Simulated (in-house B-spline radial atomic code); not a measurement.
# Ir²⁺: numerical settings, good and bad

Aim: try Ir²⁺ with numerical settings changed, some of them on purpose beyond sense, against a run with standard settings.

Program: in-house B-spline radial atomic code version 1. Level of theory: scalar-relativistic (spin-free one-electron X2C) PW91, spin-polarised, spherical fractional occupations, Fermi nucleus, basis-set limit. These are calculated values, not measurements, unless marked.

## 1. Starting point

- element: iridium (Z = 77)
- charge: +2
- electrons: 75
- configuration: [Xe] 4f14 5d7
- Hamiltonian: scalar-relativistic (X2C)
- nucleus: Fermi, rms radius 5.403 fm

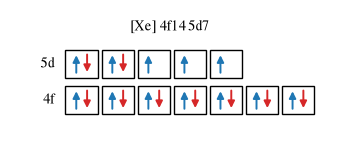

Occupation of the outer shells (arrows by Hund's rule).

Where spins are not typed, each open shell is filled with up spins first.

A run counts as converged when the orbital gradient is under the tolerance times 77 hartree (or under the basis's noise floor) and the energy moved by less than 1e-8 hartree times the root of its size. Energy differences under 5e-05 hartree are noise.

Settings of the run:

```ini
Z = 77
electrons = 75.0
configuration = [Xe] 4f14 5d7
hamiltonian = x2c
method = pw91,pw91
spin_polarised = True
nucleus = fermi
rms_radius = 5.4032
mass_number = 193
atomic_mass = 192.962923753
speed_of_light = 137.035999084
knot_spacing = 0.22
spline_order = 8
gauss_points = 12
box_radius = 22.22
max_iterations = 70
damping = 0.5
damped_steps = 3
diis_vectors = 10
tolerance = 1e-08
start = Thomas-Fermi
```

The reference is known from an earlier run: -17830.432771 hartree in all. Up to eight levels, counted from the top:

| orbital | occupation | energy (eV) | <r> (bohr) |
| --- | --- | --- | --- |
| 5s up | 1 | -115.95 | 0.9812 |
| 5s down | 1 | -114.55 | 0.9773 |
| 4f up | 7 | -79.942 | 0.5363 |
| 4f down | 7 | -79.627 | 0.5346 |
| 5p up | 3 | -73.450 | 1.134 |
| 5p down | 3 | -71.688 | 1.129 |
| 5d up | 5 | -25.325 | 1.618 |
| 5d down | 2 | -23.286 | 1.636 |

## 2. Box radius 1.33; cap on iterations 75; number of damped steps 0; convergence tolerance 1e-06; starting potential bare nucleus

Settings: those of step 1 with these lines changed.

```diff
@@ -14,8 +14,8 @@
 gauss_points = 12
-box_radius = 22.22
-max_iterations = 70
+box_radius = 1.33
+max_iterations = 75
 damping = 0.5
-damped_steps = 3
+damped_steps = 0
 diis_vectors = 10
-tolerance = 1e-08
-start = Thomas-Fermi
+tolerance = 1e-06
+start = bare nucleus
```

Run with:

```
python run_scf.py task.json out
```

task.json lists these runs, among others, and the program works through them in turn.

From the run's result record (rounded, not every field):

```text
{
  "status": "converged",
  "warnings": ["4s up reaches the box edge", "4s down reaches the box edge", "4p up reaches the box edge", "4p down reaches the box edge", "4d up reaches the box edge", "4d down reaches the box edge", "5s up has a positive eigenvalue: unbound, held by the box", "5s down has a positive eigenvalue: unbound, held by the box", "5p up has a positive eigenvalue: unbound, held by the box", "5p down has a positive eigenvalue: unbound, held by the box", "4f up has a positive eigenvalue: unbound, held by the box", "4f down has a positive eigenvalue: unbound, held by the box", "5d up has a positive eigenvalue: unbound, held by the box", "5d down has a positive eigenvalue: unbound, held by the box"],
  "scf [iteration, energy, orbital gradient]": [
    [1, -15593.4308946, 18.0],
    [2, -17111.418442, 9.55],
    [3, -17675.30651, 2.45],
    [4, -17753.1602197, 0.942],
    [5, -17765.5578076, 0.204],
    [6, -17766.1469138, 0.0108],
    [7, -17766.1487055, 6.32e-05],
    [8, -17766.1487056, 5.98e-06]
  ],
  "energy [hartree]": {"total": -17766.1487056, "kinetic": 20576.5235815, "nuclear": -45305.5815509, "coulomb": 7329.05566351, "xc": -366.146399728},
  "orbitals [hartree, bohr; first row names the columns]": [
    ["name", "occ", "eps", "<r>"],
    ["1s up", 1.0, -2780.9206, 0.016612],
    ["1s down", 1.0, -2780.92, 0.016612],
    ["2s up", 1.0, -481.11386, 0.072809],
    ["2s down", 1.0, -481.07318, 0.072808],
    ["2p up", 3.0, -418.83534, 0.06566],
    ["2p down", 3.0, -418.80215, 0.065658],
    ["3s up", 1.0, -108.22306, 0.19029],
    ["3s down", 1.0, -108.20549, 0.19027],
    ["3p up", 3.0, -89.920052, 0.19093],
    ["3p down", 3.0, -89.900683, 0.19091],
    ["3d up", 5.0, -68.885681, 0.17379],
    ["3d down", 5.0, -68.854906, 0.17379],
    ["4s up", 1.0, -19.324566, 0.42892],
    ["4s down", 1.0, -19.28582, 0.42904],
    ["4p up", 3.0, -13.382422, 0.45806],
    ["4p down", 3.0, -13.346145, 0.45807],
    ["4d up", 5.0, -5.864577, 0.49226],
    ["4d down", 5.0, -5.8239147, 0.49195],
    ["5s up", 1.0, 1.2791316, 0.80426],
    ["5s down", 1.0, 1.391494, 0.8031],
    ["5p up", 3.0, 3.6300879, 0.81777],
    ["5p down", 3.0, 3.7496697, 0.81693],
    ["4f up", 7.0, 2.4588919, 0.53638],
    ["4f down", 7.0, 2.5072162, 0.53493],
    ["5d up", 5.0, 7.0635833, 0.81502],
    ["5d down", 2.0, 7.1866245, 0.81467]
  ],
  "sum_r [bohr^k]": {"-1": 609.7943, "1": 32.07927, "2": 21.10296},
  "energy_minus_base [hartree]": 64.284065
}
```

Wall time 0.2 s (1 thread, shared host).

energy_minus_base is the energy less that of the reference run.

It converged, but the warnings show orbitals that are unbound or carry amplitude at the edge of the box (from a small box or a coarse basis), so the numbers can't be trusted as the atom's.

## 3. Cap on iterations 50; number of damped steps 1; number of DIIS vectors 20

Settings: those of step 2 with these lines changed.

```diff
@@ -14,8 +14,8 @@
 gauss_points = 12
-box_radius = 1.33
-max_iterations = 75
+box_radius = 22.22
+max_iterations = 50
 damping = 0.5
-damped_steps = 0
-diis_vectors = 10
-tolerance = 1e-06
-start = bare nucleus
+damped_steps = 1
+diis_vectors = 20
+tolerance = 1e-08
+start = Thomas-Fermi
```

From the record:

```text
{
  "status": "converged",
  "scf [iteration, energy, orbital gradient]": [
    [1, -17829.382802, 0.604],
    [2, -17830.0792048, 0.147],
    [3, -17829.8429486, 0.191],
    [4, -17830.4273221, 0.0124],
    [5, -17830.4310763, 0.00688],
    [6, -17830.4327649, 0.000558],
    [7, -17830.4327706, 1.41e-05],
    [8, -17830.4327706, 1.93e-06],
    [9, -17830.4327706, 8.39e-08]
  ],
  "energy [hartree]": {"total": -17830.4327706, "kinetic": 20328.8530135, "nuclear": -44723.2636288, "coulomb": 6918.20885471, "xc": -354.231009961},
  "orbitals [hartree, bohr; first row names the columns]": [
    ["name", "occ", "eps", "<r>"],
    ["1s up", 1.0, -2788.4233, 0.016612],
    ["1s down", 1.0, -2788.4235, 0.016612],
    ["2s up", 1.0, -488.26707, 0.072781],
    ["2s down", 1.0, -488.26009, 0.072781],
    ["2p up", 3.0, -426.03952, 0.065627],
    ["2p down", 3.0, -426.03392, 0.065627],
    ["3s up", 1.0, -114.72051, 0.18994],
    ["3s down", 1.0, -114.71805, 0.18994],
    ["3p up", 3.0, -96.418213, 0.19048],
    ["3p down", 3.0, -96.415458, 0.19048],
    ["3d up", 5.0, -75.459119, 0.17323],
    ["3d down", 5.0, -75.454217, 0.17323],
    ["4s up", 1.0, -24.981837, 0.42339],
    ["4s down", 1.0, -24.975173, 0.42341],
    ["4p up", 3.0, -18.942168, 0.44962],
    ["4p down", 3.0, -18.935903, 0.44961],
    ["4d up", 5.0, -11.316198, 0.47869],
    ["4d down", 5.0, -11.308917, 0.47856],
    ["5s up", 1.0, -4.2609779, 0.98117],
    ["5s down", 1.0, -4.2096105, 0.97727],
    ["5p up", 3.0, -2.6992204, 1.1336],
    ["5p down", 3.0, -2.6344992, 1.1286],
    ["4f up", 7.0, -2.9378308, 0.5363],
    ["4f down", 7.0, -2.9262231, 0.53459],
    ["5d up", 5.0, -0.93066853, 1.6182],
    ["5d down", 2.0, -0.85574218, 1.6355]
  ],
  "sum_r [bohr^k]": {"-1": 602.226, "1": 39.76164, "2": 42.52923},
  "energy_minus_base [hartree]": -2.91038305e-11
}
```

It took 0.3 s on 1 thread, shared host.

## 4. Gauss points an interval 4; box radius 2.22; cap on iterations 50; damping (share of the old matrix) 0.2; number of DIIS vectors 2

Settings: those of step 3 with these lines changed.

```diff
@@ -13,8 +13,8 @@
 spline_order = 8
-gauss_points = 12
-box_radius = 22.22
+gauss_points = 4
+box_radius = 2.22
 max_iterations = 50
-damping = 0.5
-damped_steps = 1
-diis_vectors = 20
+damping = 0.2
+damped_steps = 3
+diis_vectors = 2
 tolerance = 1e-08
```

From the record:

```text
{
  "status": "converged",
  "warnings": ["4d up reaches the box edge", "4d down reaches the box edge", "5s up reaches the box edge", "5s down reaches the box edge", "5p up reaches the box edge", "5p down reaches the box edge", "4f up reaches the box edge", "4f down reaches the box edge", "5d up has a positive eigenvalue: unbound, held by the box", "5d down has a positive eigenvalue: unbound, held by the box"],
  "scf [iteration, energy, orbital gradient]": [
    [1, -17824.0849472, 0.61],
    [2, -17823.4042982, 0.336],
    [3, -17823.9753903, 0.347],
    [4, -17824.1178108, 0.325],
    [5, -17822.7332353, 0.447],
    [6, -17826.0490196, 0.0167],
    [7, -17826.0539013, 0.00597],
    [8, -17826.0546688, 5.84e-05],
    [9, -17826.0546688, 7.11e-06],
    [10, -17826.0546688, 1.51e-06],
    [11, -17826.0546688, 2.49e-06],
    [12, -17826.0546688, 1.13e-07]
  ],
  "energy [hartree]": {"total": -17826.0546688, "kinetic": 20349.6802315, "nuclear": -44814.7450242, "coulomb": 6995.1938777, "xc": -356.183753887},
  "orbitals [hartree, bohr; first row names the columns]": [
    ["name", "occ", "eps", "<r>"],
    ["1s up", 1.0, -2787.2297, 0.016612],
    ["1s down", 1.0, -2787.2298, 0.016612],
    ["2s up", 1.0, -487.08928, 0.072784],
    ["2s down", 1.0, -487.07775, 0.072783],
    ["2p up", 3.0, -424.85744, 0.06563],
    ["2p down", 3.0, -424.84812, 0.06563],
    ["3s up", 1.0, -113.60472, 0.18997],
    ["3s down", 1.0, -113.60047, 0.18997],
    ["3p up", 3.0, -95.302162, 0.19052],
    ["3p down", 3.0, -95.297403, 0.19051],
    ["3d up", 5.0, -74.335605, 0.17328],
    ["3d down", 5.0, -74.327361, 0.17328],
    ["4s up", 1.0, -23.910823, 0.42362],
    ["4s down", 1.0, -23.899639, 0.42365],
    ["4p up", 3.0, -17.874884, 0.45003],
    ["4p down", 3.0, -17.864425, 0.45003],
    ["4d up", 5.0, -10.254917, 0.47979],
    ["4d down", 5.0, -10.24292, 0.4796],
    ["5s up", 1.0, -3.381842, 0.98373],
    ["5s down", 1.0, -3.3090309, 0.97986],
    ["5p up", 3.0, -1.8261895, 1.0941],
    ["5p down", 3.0, -1.7398587, 1.0906],
    ["4f up", 7.0, -1.9000385, 0.54288],
    ["4f down", 7.0, -1.8815011, 0.54046],
    ["5d up", 5.0, 0.17923236, 1.2397],
    ["5d down", 2.0, 0.27659812, 1.2379]
  ],
  "sum_r [bohr^k]": {"-1": 603.4127, "1": 36.9482, "2": 32.0146},
  "energy_minus_base [hartree]": 4.37810182
}
```

It took 0.25 s on 1 thread, shared host.

It converged, but the warnings show orbitals that are unbound or carry amplitude at the edge of the box (from a small box or a coarse basis), so the numbers can't be trusted as the atom's.

## 5. Spline order 4; Gauss points an interval 16; cap on iterations 60; starting potential bare nucleus

Settings of the run:

```ini
Z = 77
electrons = 75.0
configuration = [Xe] 4f14 5d7
hamiltonian = x2c
method = pw91,pw91
spin_polarised = True
nucleus = fermi
rms_radius = 5.4032
mass_number = 193
atomic_mass = 192.962923753
speed_of_light = 137.035999084
knot_spacing = 0.22
spline_order = 4
gauss_points = 16
box_radius = 22.22
max_iterations = 60
damping = 0.5
damped_steps = 3
diis_vectors = 10
tolerance = 1e-08
start = bare nucleus
```

From the record:

```text
{
  "status": "converged",
  "scf [iteration, energy, orbital gradient]": [
    [1, -15593.5576247, 17.9],
    [2, -14570.1413477, 11.3],
    [3, -17764.7921229, 2.26],
    [4, -17819.7686148, 0.786],
    [5, -17792.1481628, 0.901],
    [6, -17828.4695107, 0.337],
    [7, -17830.3507641, 0.0608],
    [8, -17830.406368, 0.0186],
    [9, -17830.4194296, 0.00192],
    [10, -17830.4195925, 9.27e-05],
    [11, -17830.4195927, 4.35e-06],
    [12, -17830.4195927, 8.9e-07],
    [13, -17830.4195927, 1.31e-08]
  ],
  "energy [hartree]": {"total": -17830.4195927, "kinetic": 20328.840545, "nuclear": -44723.217936, "coulomb": 6918.18814165, "xc": -354.230343399},
  "orbitals [hartree, bohr; first row names the columns]": [
    ["name", "occ", "eps", "<r>"],
    ["1s up", 1.0, -2788.4234, 0.016612],
    ["1s down", 1.0, -2788.4236, 0.016612],
    ["2s up", 1.0, -488.26703, 0.072781],
    ["2s down", 1.0, -488.26005, 0.072781],
    ["2p up", 3.0, -426.0399, 0.065628],
    ["2p down", 3.0, -426.0343, 0.065627],
    ["3s up", 1.0, -114.72019, 0.18995],
    ["3s down", 1.0, -114.71774, 0.18994],
    ["3p up", 3.0, -96.418271, 0.19048],
    ["3p down", 3.0, -96.415516, 0.19048],
    ["3d up", 5.0, -75.4595, 0.17323],
    ["3d down", 5.0, -75.454598, 0.17323],
    ["4s up", 1.0, -24.981439, 0.4234],
    ["4s down", 1.0, -24.974775, 0.42342],
    ["4p up", 3.0, -18.942039, 0.44963],
    ["4p down", 3.0, -18.935774, 0.44962],
    ["4d up", 5.0, -11.316303, 0.47869],
    ["4d down", 5.0, -11.309021, 0.47856],
    ["5s up", 1.0, -4.2608179, 0.9812],
    ["5s down", 1.0, -4.2094474, 0.9773],
    ["5p up", 3.0, -2.699169, 1.1336],
    ["5p down", 3.0, -2.6344468, 1.1287],
    ["4f up", 7.0, -2.938, 0.5363],
    ["4f down", 7.0, -2.9263927, 0.53459],
    ["5d up", 5.0, -0.93067936, 1.6182],
    ["5d down", 2.0, -0.85575305, 1.6355]
  ],
  "sum_r [bohr^k]": {"-1": 602.2254, "1": 39.7618, "2": 42.52958},
  "energy_minus_base [hartree]": 0.0131778882
}
```

Run time: 0.36 s. Hardware: 1 thread, shared host.

## 6. Configuration [Xe] 4f14 5d7 6s3

Settings of the run:

```ini
Z = 77
electrons = 78.0
configuration = [Xe] 4f14 5d7 6s3
hamiltonian = x2c
method = pw91,pw91
spin_polarised = True
nucleus = fermi
rms_radius = 5.4032
mass_number = 193
atomic_mass = 192.962923753
speed_of_light = 137.035999084
knot_spacing = 0.22
spline_order = 8
gauss_points = 12
box_radius = 22.22
max_iterations = 75
damping = 0.5
damped_steps = 3
diis_vectors = 10
tolerance = 1e-08
start = Thomas-Fermi
```

From the record:

```text
{
  "status": "refused",
  "warnings": ["error: shell 6s holds at most 1 electrons"]
}
```

Wall time 0.01 s (1 thread, shared host).

The program refused this input: a shell is given more electrons than it can hold (2l+1 for each spin). To mend it, lower that occupation.

## 7. Results

| run | outcome | iterations | energy less the reference (hartree) |
| --- | --- | --- | --- |
| reference | converged | 10 | 0 |
| box radius 1.33; cap on iterations 75; number of damped steps 0; convergence tolerance 1e-06; starting potential bare nucleus | converged | 8 | +64.3 |
| cap on iterations 50; number of damped steps 1; number of DIIS vectors 20 | converged | 9 | below noise |
| Gauss points an interval 4; box radius 2.22; cap on iterations 50; damping (share of the old matrix) 0.2; number of DIIS vectors 2 | converged | 12 | +4.38 |
| spline order 4; Gauss points an interval 16; cap on iterations 60; starting potential bare nucleus | converged | 13 | +0.0132 |
| Configuration [Xe] 4f14 5d7 6s3 | refused | - | - |

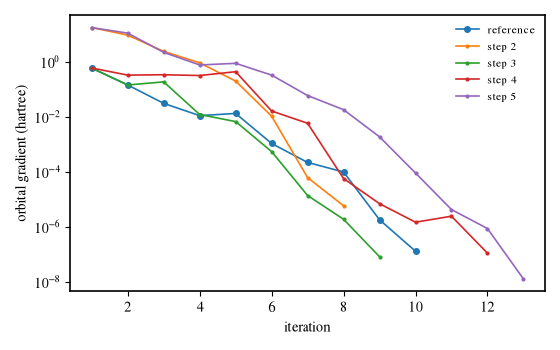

Orbital gradient by iteration.

What this shows: Of 5 changed inputs, 1 gave the reference energy within 5e-05 hartree, 3 converged to another value and 1 met a refusal. The worst converged miss is +64.3 hartree (box radius 1.33; cap on iterations 75; number of damped steps 0; convergence tolerance 1e-06; starting potential bare nucleus): that the iterations converge says nothing of the basis, the quadrature or the box.
